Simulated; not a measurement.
Run report: PaBr$_{3}$, single-point calculation (part 1 of 3)

System: PaBr$_{3}$ (Fm-3m, 4 atoms in the cell).
Method: DFT LDA+U, spin-orbit coupling, plane waves, PAW, Ueff = 4 eV on Pa atom 1 f.

The structure was built on a prototype by a generator; it need not be a known phase. It belongs to a series of runs on one base structure; here: natural orbitals of the symmetric run, filled by rank. Figures and captions count atoms from 1; the log counts them from 0 in places.

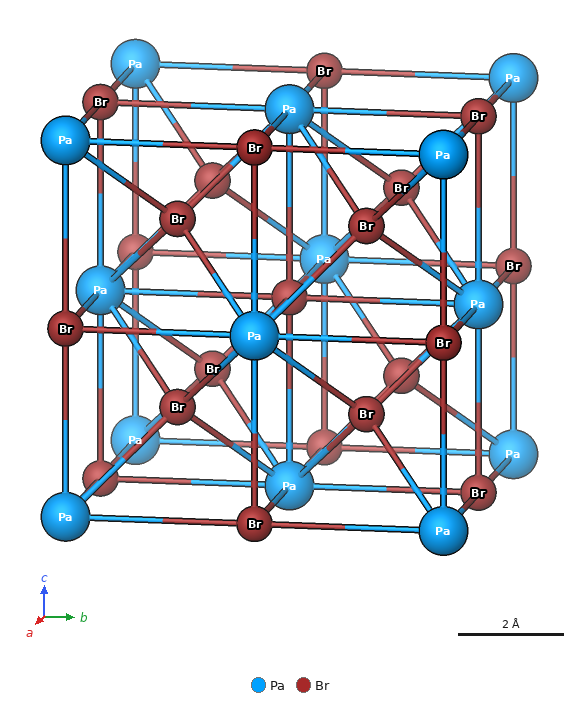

**Figure 1.** The structure (ball-and-stick view of the cell 4 times as large as that of the calculation, set on its symmetry axes, seen slightly off an axis).

### Input file
```yaml
crystal:
  lattice:
    - [0.0, 3.6814137769, 3.6814137769]
    - [3.6814137769, 0.0, 3.6814137769]
    - [3.6814137769, 3.6814137769, 0.0]
  atoms:
    - { symbol: Pa, position: [0.0, 0.0, 0.0], spin: 2.0, spin_axis: [0.707107, 0.707107, 0.0] }
    - { symbol: Br, position: [0.5, 0.5, 0.5] }
    - { symbol: Br, position: [0.25, 0.25, 0.25] }
    - { symbol: Br, position: [0.75, 0.75, 0.75] }
basis:
  ecutwfc: 420
  ecutrho_ratio: 4
kpoints:
  mp_grid: { grid: [5, 5, 5] }
hamiltonian:
  xc: lda
  hubbard:
    sites:
      - { site: 0, l: f, u_eff: 4.0, starting_ns: [{ occupation_matrix: s0 }] }
    occupation_matrices:
      s0:
        spinor_matrix:
          - [[0.07398, 0.0], [0.0, -0.06337], [0.0, 0.06333], [1.0e-05, 0.0], [0.05478, 0.0], [0.0, -0.07644], [0.0, -0.07653], [0.03817, -0.03817], [-0.04481, -0.04481], [0.04478, 0.04478], [0.0, 0.0], [0.03873, -0.03873], [-0.05405, -0.05405], [-0.05411, -0.05411]]
          - [[0.0, 0.06337], [0.2303, 0.0], [0.06165, 0.0], [0.0, -0.16415], [0.0, 0.0643], [0.10767, 0.0], [0.07195, 0.0], [0.04481, 0.04481], [0.1487, -0.1487], [0.04359, -0.04359], [-0.11607, -0.11607], [0.04547, 0.04547], [0.07613, -0.07613], [0.05087, -0.05087]]
          - [[0.0, -0.06333], [0.06165, 0.0], [0.23038, 0.0], [0.0, -0.16427], [0.0, -0.06427], [-0.07173, 0.0], [-0.10769, 0.0], [-0.04478, -0.04478], [0.04359, -0.04359], [0.14876, -0.14876], [-0.11616, -0.11616], [-0.04545, -0.04545], [-0.05072, 0.05072], [-0.07615, 0.07615]]
          - [[1.0e-05, 0.0], [0.0, 0.16415], [0.0, 0.16427], [0.21828, 0.0], [1.0e-05, 0.0], [0.0, 0.02166], [0.0, -0.02162], [0.0, 0.0], [0.11607, 0.11607], [0.11616, 0.11616], [0.14021, -0.14021], [1.0e-05, -1.0e-05], [0.01531, 0.01531], [-0.01529, -0.01529]]
          - [[0.05478, 0.0], [0.0, -0.0643], [0.0, 0.06427], [1.0e-05, 0.0], [0.07559, 0.0], [0.0, -0.07757], [0.0, -0.07766], [0.03873, -0.03873], [-0.04547, -0.04547], [0.04545, 0.04545], [1.0e-05, -1.0e-05], [0.03931, -0.03931], [-0.05485, -0.05485], [-0.05492, -0.05492]]
          - [[0.0, 0.07644], [0.10767, 0.0], [-0.07173, 0.0], [0.0, -0.02166], [0.0, 0.07757], [0.13061, 0.0], [0.10601, 0.0], [0.05405, 0.05405], [0.07613, -0.07613], [-0.05072, 0.05072], [-0.01531, -0.01531], [0.05485, 0.05485], [0.07821, -0.07821], [0.07496, -0.07496]]
          - [[0.0, 0.07653], [0.07195, 0.0], [-0.10769, 0.0], [0.0, 0.02162], [0.0, 0.07766], [0.10601, 0.0], [0.13086, 0.0], [0.05411, 0.05411], [0.05087, -0.05087], [-0.07615, 0.07615], [0.01529, 0.01529], [0.05492, 0.05492], [0.07496, -0.07496], [0.07839, -0.07839]]
          - [[0.03817, 0.03817], [0.04481, -0.04481], [-0.04478, 0.04478], [0.0, 0.0], [0.03873, 0.03873], [0.05405, -0.05405], [0.05411, -0.05411], [0.07398, 0.0], [0.0, -0.06337], [0.0, 0.06333], [1.0e-05, 0.0], [0.05478, 0.0], [0.0, -0.07644], [0.0, -0.07653]]
          - [[-0.04481, 0.04481], [0.1487, 0.1487], [0.04359, 0.04359], [0.11607, -0.11607], [-0.04547, 0.04547], [0.07613, 0.07613], [0.05087, 0.05087], [0.0, 0.06337], [0.2303, 0.0], [0.06165, 0.0], [0.0, -0.16415], [0.0, 0.0643], [0.10767, 0.0], [0.07195, 0.0]]
          - [[0.04478, -0.04478], [0.04359, 0.04359], [0.14876, 0.14876], [0.11616, -0.11616], [0.04545, -0.04545], [-0.05072, -0.05072], [-0.07615, -0.07615], [0.0, -0.06333], [0.06165, 0.0], [0.23038, 0.0], [0.0, -0.16427], [0.0, -0.06427], [-0.07173, 0.0], [-0.10769, 0.0]]
          - [[0.0, 0.0], [-0.11607, 0.11607], [-0.11616, 0.11616], [0.14021, 0.14021], [1.0e-05, 1.0e-05], [-0.01531, 0.01531], [0.01529, -0.01529], [1.0e-05, 0.0], [0.0, 0.16415], [0.0, 0.16427], [0.21828, 0.0], [1.0e-05, 0.0], [0.0, 0.02166], [0.0, -0.02162]]
          - [[0.03873, 0.03873], [0.04547, -0.04547], [-0.04545, 0.04545], [1.0e-05, 1.0e-05], [0.03931, 0.03931], [0.05485, -0.05485], [0.05492, -0.05492], [0.05478, 0.0], [0.0, -0.0643], [0.0, 0.06427], [1.0e-05, 0.0], [0.07559, 0.0], [0.0, -0.07757], [0.0, -0.07766]]
          - [[-0.05405, 0.05405], [0.07613, 0.07613], [-0.05072, -0.05072], [0.01531, -0.01531], [-0.05485, 0.05485], [0.07821, 0.07821], [0.07496, 0.07496], [0.0, 0.07644], [0.10767, 0.0], [-0.07173, 0.0], [0.0, -0.02166], [0.0, 0.07757], [0.13061, 0.0], [0.10601, 0.0]]
          - [[-0.05411, 0.05411], [0.05087, 0.05087], [-0.07615, -0.07615], [-0.01529, 0.01529], [-0.05492, 0.05492], [0.07496, 0.07496], [0.07839, 0.07839], [0.0, 0.07653], [0.07195, 0.0], [-0.10769, 0.0], [0.0, 0.02162], [0.0, 0.07766], [0.10601, 0.0], [0.13086, 0.0]]
    ns_hold: { iters: 10 }
scf:
  occupations: { method: gaussian, width: 0.05 }
  lower_state_search: "off"
  max_iter: 150
output:
  forces: true
  stress: true
  eigenvalues: true
  populations: true
  hubbard: { sites: [{ site: 0, l: f }] }
  write_density: true
  write_potential: true
  elf: true
  volumetric_format: npy
magnetization:
  noncollinear: true
  spin_orbit: true
```

Hardware: 4 threads of Arm Neoverse N1, 16 GiB of memory available, shared host.

Command:
```bash
dft run input.yaml --threads 4 --pin off --max-ram 6144MiB --backend cpu --events-out ev --progress --plain --runs-dir out
```

### What the program printed
```
Warning: crystal.symmetry: narrowed to the stabiliser of the occupation matrices — unitary ops 4 → 2, anti-unitary 4 → 2; lowered by the specified shell (site 0, l: f); largest admitted image defect 7.9e-17, smallest excluded 2.5e-4 — at a rounding scale rather than a splitting's, so precision (not physics) most likely lowered the group: (i) a fixed point transcribed at too few decimals — re-emit the block at full precision (to 7 decimals or more, rounded to nearest) from a symmetrised source (a converged report's `n_mat` / `n_mat_spinor`) (of a frozen-density pass: in the run whose state it reads); (ii) an ideal-frame block (an integer orbital projector, an idealised texture) on a cell whose axes stand turned off the Cartesian frame, by the skew part of `crystal.lattice` components quoted to fewer than ~8 significant digits (a pasted vc-relax cell, a converted CIF) or by a rigid turn of the whole cell — no re-emission of the block helps: idealise the lattice (type its vectors, and each `position_ang` with them, on the ideal axes at full precision, or, with the positions in fractional coordinates, give it by lengths and angles where the standard orientation, in which the cell is then laid, is the block's frame; more digits alone cure only the first) (of a frozen-density pass: in the run whose state it reads); (iii) or the lowering is deliberate and this small, and then it is physics — the group the occupation matrices admit
Warning: output.stress: scf.convergence.dr2_threshold = 1e-7 eV (the SCF's general default) is looser than the 4e-10 eV advised for a printed stress (1e-10 eV for each atom of the cell: 4). What an SCF threshold leaves in a stress goes as its square root, and in the free energy as the threshold itself, and one threshold admits the most on a small cell: of the crystals measured, under no hybrid functional and no lock of the moments, on runs that ended without the residual-converged pass, on stresses that held no estimate of that error, the worst erred by over 100 MPa in a component at 1e-7 eV an atom and by under 5 at 1e-10. Set scf.convergence.dr2_threshold to 4e-10 eV or tighter. The threshold is an SCF's pass mark: one that does not reach it within its budget of iterations ends unconverged, or closes short of it on a stop that the run arms, and scf.convergence.dr2_threshold's page says what that costs each kind of run
Pa: projections on atomic orbitals take those of the free atom [Xe 4f14 5d10] 5f2 6s2 6p6 6d1 7s2, of charge +0.00 (hamiltonian.pseudopotentials.projection_atoms); the dataset's partial waves leave at most 6.3e-5 of an orbital's norm unspanned inside its sphere
Br: projections on atomic orbitals take those of the free atom [Ar 3d10] 4s2 4p5, of charge +0.00 (hamiltonian.pseudopotentials.projection_atoms); the dataset's partial waves leave at most 2.5e-9 of an orbital's norm unspanned inside its sphere
band count auto-derived: 54, from the close of a first SCF at 42 (N_el = 34.0; filled up to band 34; 42 by the electrons, moments and atoms)
Engine: dft, aarch64-unknown-linux-gnu
Pseudopotentials: kind: paw_fr
Pseudopotential: Pa, paw_fr, valence charge 13, recommended cutoff 420 eV (normal), Pa.paw#standard-fr
Pseudopotential: Br, paw_fr, valence charge 7, recommended cutoff 420 eV (normal), Br.paw#standard-fr
Functional definition: SPW92
  exchange = slater_x
  correlation = pw_c
Crystal: 4 atoms, lattice volume = 99.787 Å³
Basis set: ecut = 420 eV, 1917 PW (Γ)
Bands: 42, of which v1, the nominal top of the filled ones, is band 34 counted from 1 (33 counted from 0)
Symmetry: 2 space group operations + 2 with time reversal
k-points: 39 of 125 (time reversal used)
Projection manifold: j_resolved (fully-relativistic pseudo-atomic orbitals)
Non-local potential: Pa, projectors of the file, l = 0: 3, l = 1: 4, l = 2: 4, l = 3: 6
Non-local potential: Br, projectors of the file, l = 0: 2, l = 1: 4, l = 2: 4
PAW form: soft (Blöchl's): semilocal exchange-correlation on the pseudo side does not see the compensation charge
PAW frozen core: Pa, regenerated for the run's functional, and the local potential with it (the file was generated under x = pbe(κ = 0.804, μ = 0.2195149727645171), c = pbe(β = 0.06672455060314922))
PAW frozen core: Br, regenerated for the run's functional, and the local potential with it (the file was generated under x = pbe(κ = 0.804, μ = 0.2195149727645171), c = pbe(β = 0.06672455060314922))
PAW one-centre angular grid: Pa, 590 points (default); XC on 64 Gauss nodes
PAW one-centre angular grid: Br, 110 points (default); XC on 64 Gauss nodes
Initial density: superposition of atomic densities (chi_scale 0.1, normalization cell, long waves kept (reshape's long-wave potential 0.00 eV rms))
Starting moments: Σ|m| = 2 μB on 1 of 4 sites
Initial wavefunctions: pseudopotential atomic-orbital guess
Functional: x = slater, c = lda
```

The run behind this (4 atoms in its input) took 3.3 min on 4 threads of Arm Neoverse N1. The machine was shared, so the time is rough. The program was a development build.
